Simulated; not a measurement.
## WH$_{4}$OF$_{2}$: geometry relaxation (part 2 of 2)

WH$_{4}$OF$_{2}$; RHF/def2-SVP. The input holds or restrains some coordinates. It belongs to a series of runs on one base structure; here: pulled along the bonds that form and break, towards end B.

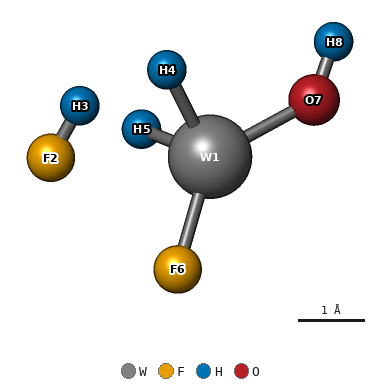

Fig. 1: The geometry at step 14 of the log (ball-and-stick view, seen at a tilt; atoms are numbered from 1 in the order of the input).

Trajectory as extended XYZ, continued:
```
8
Properties=species:S:1:pos:R:3:forces:R:3 step=7 energy=-9312.23767
W    -0.3483   -0.2510   -0.5432   -0.3009  -0.7711  -0.5218
F     1.2673   -0.0449    2.0456    0.6177   0.1553  -0.4907
H     1.8628    0.0802    1.3626   -0.4477  -0.0470   0.8120
H     0.0897    1.2252    0.1055    0.1179   0.0960   0.1159
H    -1.8803    0.2389   -0.0067    0.2521  -0.0053  -0.0356
F     0.1080   -1.8192    0.3747   -0.2002   0.4601  -0.1999
O    -0.1278    0.2775   -2.3204    0.4024   0.3704   0.5304
H     0.4960    0.9557   -2.5757   -0.4414  -0.2585  -0.2104
8
Properties=species:S:1:pos:R:3:forces:R:3 step=8 energy=-9312.32347
W    -0.3048   -0.3149   -0.5763   -0.3165   0.1657  -0.4252
F     1.1972   -0.0297    2.0873    0.2423   0.0060   0.1079
H     1.7975    0.1300    1.4299   -0.0463   0.0712   0.2826
H     0.2269    1.1103    0.1321    0.1252  -0.0632  -0.1287
H    -1.7703    0.2996   -0.0072    0.0997  -0.1212  -0.0577
F     0.1088   -1.8455    0.3953   -0.1021   0.0619  -0.1892
O    -0.1417    0.2756   -2.3404    0.7981   0.8382   0.1843
H     0.3537    1.0371   -2.6784   -0.8003  -0.9585   0.2259
8
Properties=species:S:1:pos:R:3:forces:R:3 step=9 energy=-9312.36027
W    -0.2945   -0.3200   -0.5780   -0.2581   0.0897  -0.4689
F     1.1777   -0.0486    2.1033    0.2182  -0.0084   0.1314
H     1.7653    0.1803    1.4553   -0.0343   0.0829   0.2543
H     0.3052    1.0823    0.1219    0.0900  -0.0176  -0.1155
H    -1.7513    0.3068    0.0000    0.1000  -0.0782  -0.0274
F     0.1044   -1.8613    0.3803   -0.1113   0.0394  -0.1570
O    -0.1456    0.2746   -2.3393    0.6798   0.7578   0.1564
H     0.3062    1.0484   -2.7009   -0.6844  -0.8656   0.2268
8
Properties=species:S:1:pos:R:3:forces:R:3 step=10 energy=-9312.35796 accepted=F
W    -0.2654   -0.3281   -0.5734   -0.1140  -0.0958  -0.3049
F     1.1645   -0.1613    2.1258    1.7874   1.6546  -1.8822
H     1.6825    0.3536    1.5064   -1.6798  -1.5374   2.1507
H     0.4293    1.0596    0.0830    0.1027  -0.0151  -0.0017
H    -1.6934    0.3358    0.0260    0.0497  -0.0209   0.0227
F     0.0746   -1.9113    0.3366   -0.1382   0.0498  -0.1340
O    -0.1370    0.2607   -2.3255    0.4328   0.5647  -0.0203
H     0.2123    1.0535   -2.7366   -0.4406  -0.5998   0.1696
8
Properties=species:S:1:pos:R:3:forces:R:3 step=11 energy=-9312.41224
W    -0.2703   -0.3181   -0.5705   -0.1688  -0.1315  -0.3004
F     1.1626   -0.0884    2.1153    0.6662   0.2813  -0.4717
H     1.7222    0.2633    1.4802   -0.5252  -0.2078   0.7934
H     0.3873    1.0789    0.1007    0.0674  -0.0146  -0.0567
H    -1.7177    0.3072    0.0170    0.0256   0.0328   0.0293
F     0.0733   -1.8970    0.3428   -0.0758   0.0050  -0.0534
O    -0.1255    0.2620   -2.3226    0.4300   0.5544  -0.0400
H     0.2355    1.0545   -2.7205   -0.4193  -0.5197   0.0994
8
Properties=species:S:1:pos:R:3:forces:R:3 step=12 energy=-9312.44975
W    -0.2563   -0.3271   -0.5728   -0.0956  -0.1046  -0.1726
F     1.1727   -0.1426    2.1208    0.8746   0.6992  -0.8088
H     1.6789    0.3430    1.5171   -0.7691  -0.6055   1.0703
H     0.4375    1.0658    0.0804    0.0826  -0.0409  -0.0057
H    -1.6887    0.3252    0.0252    0.0160   0.0223   0.0120
F     0.0485   -1.9190    0.3300   -0.0891  -0.0039  -0.0650
O    -0.0980    0.2498   -2.3197    0.3280   0.5982  -0.1834
H     0.1727    1.0672   -2.7387   -0.3474  -0.5649   0.1533
8
Properties=species:S:1:pos:R:3:forces:R:3 step=13 energy=-9312.49638
W    -0.2294   -0.3315   -0.5757   -0.0940  -0.2148  -0.2630
F     1.2030   -0.1972    2.1191    0.7927   1.1195  -0.8738
H     1.5955    0.4480    1.5754   -0.7175  -1.0390   1.0962
H     0.5282    1.0273    0.0789    0.0920   0.0396   0.0212
H    -1.6516    0.3434    0.0243    0.0367   0.0391   0.0162
F     0.0073   -1.9440    0.3092   -0.0809   0.0408  -0.0702
O    -0.0854    0.2422   -2.3268    0.2333   0.5621  -0.1040
H     0.0997    1.0742   -2.7621   -0.2623  -0.5472   0.1774
8
Properties=species:S:1:pos:R:3:forces:R:3 step=14 energy=-9312.57348
W    -0.1623   -0.3570   -0.5954   -0.1842   0.0220  -0.1815
F     1.1414   -0.1652    2.1626    0.2955   0.3768  -0.2503
H     1.4862    0.5143    1.6579   -0.2616  -0.3703   0.4434
H     0.7075    0.9509    0.0359    0.0640   0.0078   0.0097
H    -1.5370    0.3801    0.0522    0.1010  -0.0166   0.0111
F    -0.0207   -2.0028    0.2454    0.0002  -0.0047   0.0249
O    -0.0862    0.2545   -2.3313    0.0723   0.1394  -0.0671
H    -0.0616    1.0876   -2.7849   -0.0873  -0.1545   0.0097
8
Properties=species:S:1:pos:R:3:forces:R:3 step=15 energy=-9312.61145
W    -0.1021   -0.3387   -0.6233   -0.0225  -0.2329  -0.0248
F     1.0838   -0.2250    2.1899    0.1463   0.3595  -0.1481
H     1.3380    0.5398    1.7643   -0.1102  -0.3035   0.2930
H     0.8289    0.9284    0.0000    0.1108   0.0205   0.0027
H    -1.3848    0.4470    0.1251   -0.0567   0.0246  -0.0175
F     0.0139   -1.9903    0.2169   -0.0174   0.1324  -0.1396
O    -0.1004    0.2482   -2.3713   -0.0348   0.0919   0.0415
H    -0.2099    1.0531   -2.8592   -0.0155  -0.0924  -0.0072
8
Properties=species:S:1:pos:R:3:forces:R:3 step=16 energy=-9312.62850
W    -0.0635   -0.3436   -0.6363   -0.0361  -0.0889  -0.1230
F     1.0093   -0.2151    2.2177    0.0957   0.3061  -0.1228
H     1.2269    0.5758    1.8224   -0.0701  -0.2718   0.2357
H     0.9508    0.8748   -0.0416    0.0987  -0.0099  -0.0059
H    -1.2613    0.5002    0.1894   -0.0532  -0.0086  -0.0227
F     0.0471   -2.0177    0.1507    0.0030   0.0570  -0.0191
O    -0.1515    0.2487   -2.3786   -0.0348   0.0915   0.0498
H    -0.2905    1.0392   -2.8814   -0.0031  -0.0754   0.0080
8
Properties=species:S:1:pos:R:3:forces:R:3 step=17 energy=-9312.62416 accepted=F
W    -0.0380   -0.3209   -0.6353    0.1142  -0.3191  -0.3363
F     0.9797   -0.2241    2.2417    0.0942   0.5286  -0.1929
H     1.1443    0.5990    1.8812   -0.0693  -0.4715   0.2876
H     1.1228    0.8104   -0.1029   -0.1655  -0.0189   0.0516
H    -1.2665    0.4933    0.1812    0.0675   0.1197   0.0635
F     0.0736   -1.9981    0.1428   -0.0048   0.0607   0.0625
O    -0.1914    0.2634   -2.3754   -0.0422   0.1092   0.0506
H    -0.3571    1.0394   -2.8910    0.0058  -0.0087   0.0135
8
Properties=species:S:1:pos:R:3:forces:R:3 step=18 energy=-9312.63640
W    -0.0438   -0.3453   -0.6419   -0.0546  -0.0476  -0.1389
F     0.9827   -0.2086    2.2274    0.0817   0.2983  -0.0909
H     1.1790    0.5914    1.8401   -0.0553  -0.2674   0.2174
H     1.0324    0.8324   -0.0615    0.0130  -0.0248  -0.0250
H    -1.2400    0.5049    0.1852    0.0151   0.0024  -0.0090
F     0.0641   -2.0171    0.1463    0.0128   0.0044   0.0148
O    -0.1825    0.2591   -2.3757    0.0214  -0.0641   0.1264
H    -0.3245    1.0456   -2.8775   -0.0343   0.0986  -0.0948
8
Properties=species:S:1:pos:R:3:forces:R:3 step=19 energy=-9312.64250
W    -0.0249   -0.3552   -0.6514   -0.0090   0.1096  -0.1651
F     0.9335   -0.1964    2.2455    0.0864   0.3006  -0.0844
H     1.1286    0.6064    1.8638   -0.0574  -0.2715   0.2041
H     1.1096    0.7873   -0.0978   -0.0612  -0.0864  -0.0220
H    -1.1872    0.5224    0.2006    0.0485  -0.0250  -0.0217
F     0.0878   -2.0269    0.1349    0.0101  -0.0261   0.0348
O    -0.2084    0.2702   -2.3736   -0.0409   0.1115  -0.0005
H    -0.3717    1.0547   -2.8795    0.0234  -0.1128   0.0549
8
Properties=species:S:1:pos:R:3:forces:R:3 step=20 energy=-9312.64552
W    -0.0072   -0.3655   -0.6635   -0.0305   0.0697  -0.0266
F     0.9014   -0.1845    2.2468    0.0809   0.2937  -0.0594
H     1.0667    0.6269    1.8700   -0.0426  -0.2688   0.1933
H     1.1602    0.7462   -0.1267   -0.0276  -0.0662  -0.0255
H    -1.1243    0.5283    0.2279    0.0155  -0.0049  -0.0410
F     0.1000   -2.0342    0.1294    0.0264  -0.0521   0.0090
O    -0.2341    0.2789   -2.3706   -0.0350   0.1101  -0.0695
H    -0.3954    1.0663   -2.8710    0.0129  -0.0816   0.0196
8
Properties=species:S:1:pos:R:3:forces:R:3 step=21 energy=-9312.64856
W     0.0124   -0.3725   -0.6709   -0.0309   0.0894  -0.1270
F     0.8577   -0.1758    2.2581    0.0802   0.3289  -0.0589
H     0.9992    0.6433    1.8880   -0.0383  -0.3027   0.1997
H     1.2365    0.6894   -0.1636   -0.0496  -0.0564  -0.0145
H    -1.0649    0.5530    0.2375    0.0258  -0.0094  -0.0239
F     0.1320   -2.0406    0.1224    0.0180  -0.0447   0.0096
O    -0.2693    0.2904   -2.3645   -0.0126   0.0183   0.0290
H    -0.4362    1.0752   -2.8645    0.0074  -0.0235  -0.0140
```

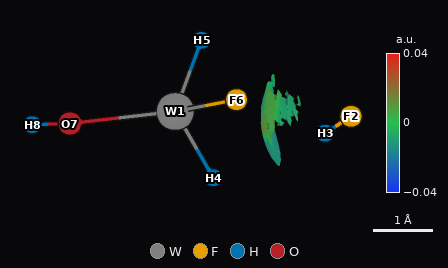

Fig. 2: Non-covalent interaction (NCI) plot: the surface where the reduced density gradient is 0.5, for densities under 0.05 a.u., coloured by sign(λ₂)ρ; seen from the side.

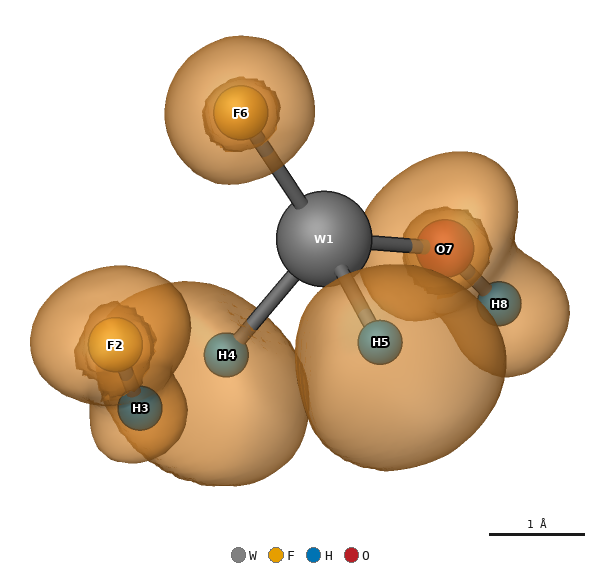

Fig. 3: Isosurface of the electron localisation function at 0.75 (orange), seen at an oblique angle. Core shells and regions of very low density are left out. Profiles from the grid: W1···F2 (3.05 Å): the ELF is only about 0 between them. W–O (1.84 Å): the ELF peaks at about 0.85 in the valence shell of O, 0.5 Å from its nucleus, and drops to about 0.20 between the two atoms.

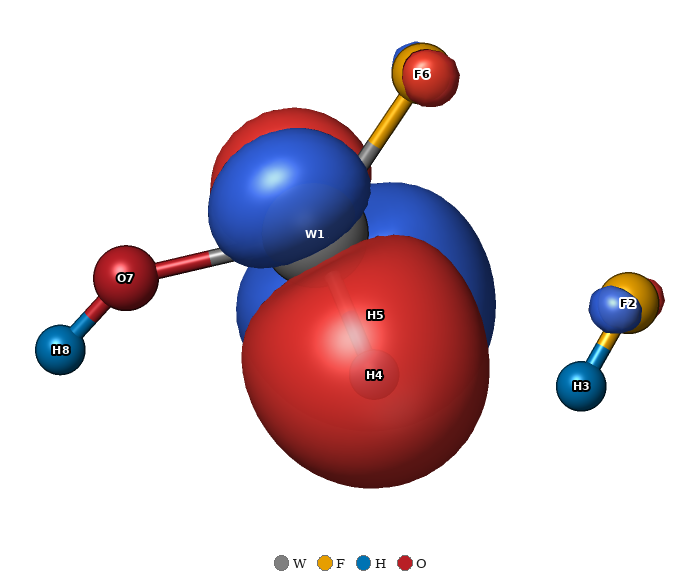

Fig. 4: The HOMO−1 at ±0.1 Å⁻³ᐟ² (red and blue are the two phases), seen face on. By Hirshfeld shares it lies mainly on W1 (45 %), H5 (30 %) and H4 (25 %). Its energy is −12.30 eV.

This output came from the following input.

The input:
```yaml
crystal:
  periodic: [false, false, false]
  atoms:
    - { symbol: W, position_ang: [0.0, 0.0, 0.0] }
    - { symbol: F, position_ang: [0.9293, 0.0, 1.8273] }
    - { symbol: H, position_ang: [1.7303, 0.0, 0.8322] }
    - { symbol: H, position_ang: [0.0, 1.72, 0.0] }
    - { symbol: H, position_ang: [-1.72, 0.0, 0.0] }
    - { symbol: F, position_ang: [0.0, -1.85, 0.0] }
    - { symbol: O, position_ang: [0.0, 0.0, -1.94] }
    - { symbol: H, position_ang: [0.5278, 0.7924, -2.2771] }
basis:
  gaussian: { orbitals: def2-SVP }
hamiltonian:
  xc: hf
relax:
  f_tol: 0.15
  max_steps: 25
  restrain:
    - { distance: [1, 2], at: 0.92, k: 30.0 }
    - { distance: [0, 1], at: 3.05, k: 30.0 }
    - { distance: [0, 2], at: 2.92, k: 30.0 }
output:
  orbitals: {}
```

Command:
```bash
dft run input.yaml --threads 1 --pin off --max-ram 2048MiB --backend cpu --events-out ev --progress --plain --runs-dir out
```

Summary:

| quantity | value |
| --- | --- |
| outcome | converged under the restraints of the input |
| total energy | −9312.6486 eV |
| mean-field energy | −9312.6486 eV |
| largest force (length of the vector) at the end, held atoms and coordinates included | 0.365 eV/Å |
| hardware | 1 thread of Arm Neoverse V2, 24 GiB of memory available, shared host |
| wall time | 45 s |
| peak memory | 0.2 GiB |
